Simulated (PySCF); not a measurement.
**Excited-state calculation of CH$_{7}$NSn**

- system: CH$_{7}$NSn
- method: CIS/def2-SVP, RHF, core potentials def2-svp (PySCF 2.14.0)

The geometry comes from this level: PBE0-D4/def2-TZVP.

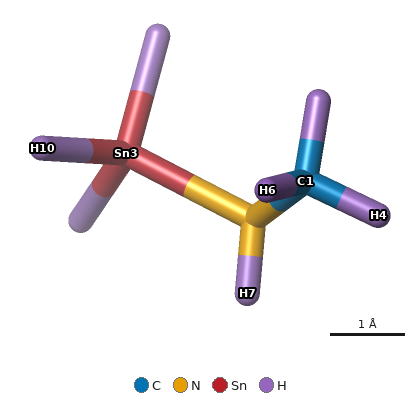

Fig. 1: The structure (stick view, seen at a tilt; atoms are numbered from 1 in the order of the input). Sticks mark near contacts. Bond lengths as drawn: C–H 1.09 to 1.10 Å, C–N 1.45 Å, H–N 1.01 Å, H–Sn 1.70 to 1.72 Å and N–Sn 2.03 Å.

The input (input.py):
```python
# C[NH][SnH3]
from pyscf import gto, scf, tdscf

mol = gto.M(
    atom='start.xyz',
    spin=0,
    basis='def2-svp',
    verbose=3,
    ecp={'Sn': 'def2-svp'},
    max_memory=1860,
)

mf = scf.RHF(mol)
mf.conv_tol = 0.0001
mf.kernel()

etot = mf.e_tot
print('E(%s) = %.9f' % ('CIS', etot))

td = tdscf.TDA(mf)
td.nstates = 3
td.kernel()
td.analyze()
roots = td.e * 27.211386
osc = td.oscillator_strength()
print('state   eV      nm      f')
for i, (w, f) in enumerate(zip(roots, osc), 1):
    print('%3d %9.4f %8.1f %9.5f' % (i, w, 1239.842 / w, f))
```

File start.xyz:
```
10
CH7NSn
C     -0.898400     0.758000    -0.879200
N     -0.343000    -0.532900    -0.516500
Sn     0.897300    -0.629400     1.085100
H     -1.664200     0.637600    -1.652700
H     -1.396800     1.201100    -0.011700
H     -0.168200     1.494600    -1.247500
H      0.037300    -1.004000    -1.326200
H      1.451700    -2.239000     1.169900
H     -0.052600    -0.195500     2.433700
H      2.220200     0.458400     0.948000
```

Hardware: 1 thread of Arm Neoverse V1, 24 GiB of memory available, shared host.

Launch command:
```bash
OMP_NUM_THREADS=1 python input.py
```

Log:
```
converged SCF energy = -309.62361424692
E(CIS) = -309.623614247
Excitation energies (eV)
[6.72151072 8.60727783 8.70049912]

** Singlet excitation energies and oscillator strengths **
state   eV      nm      f
  1    6.7215    184.5   0.04595
  2    8.6073    144.0   0.00144
  3    8.7005    142.5   0.01873
```

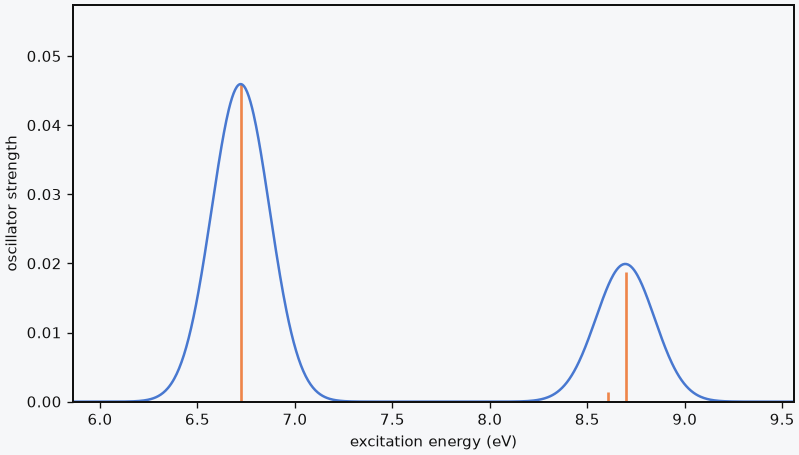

Fig. 2: Computed excitations as sticks (degenerate states added up, dark ones marked on the axis), with a Gaussian envelope of 0.35 eV full width at half maximum, scaled to the tallest. Of the 3 states the lowest lies at 6.72 eV (f = 0.046); the strongest line is at 6.72 eV, or 184 nm (f = 0.046).

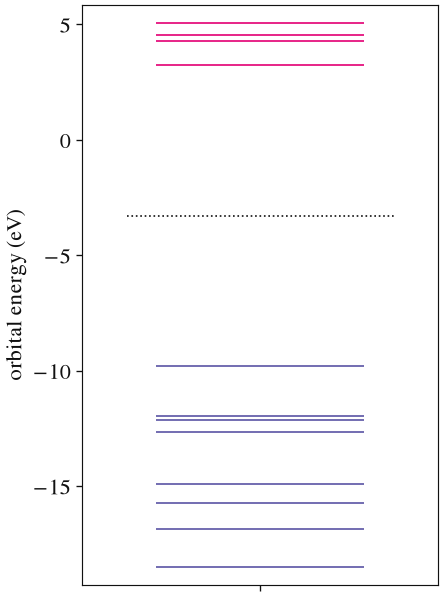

Fig. 3: Orbital energies near the frontier (SCF reference); the dotted line parts filled from empty levels, and levels within 0.02 eV of each other stand side by side. Highest filled −9.80 eV, lowest empty 3.22 eV, 13.02 eV apart.

Key numbers:

| quantity | value |
| --- | --- |
| outcome | converged |
| total energy | −309.623614 hartree |
| basis functions | 89 |
| HOMO of the SCF reference | −9.80 eV |
| LUMO of the SCF reference | 3.22 eV |
| lowest excitation | 6.72 eV |
| wall time | 12 s |
| peak memory | 0.19 GiB |
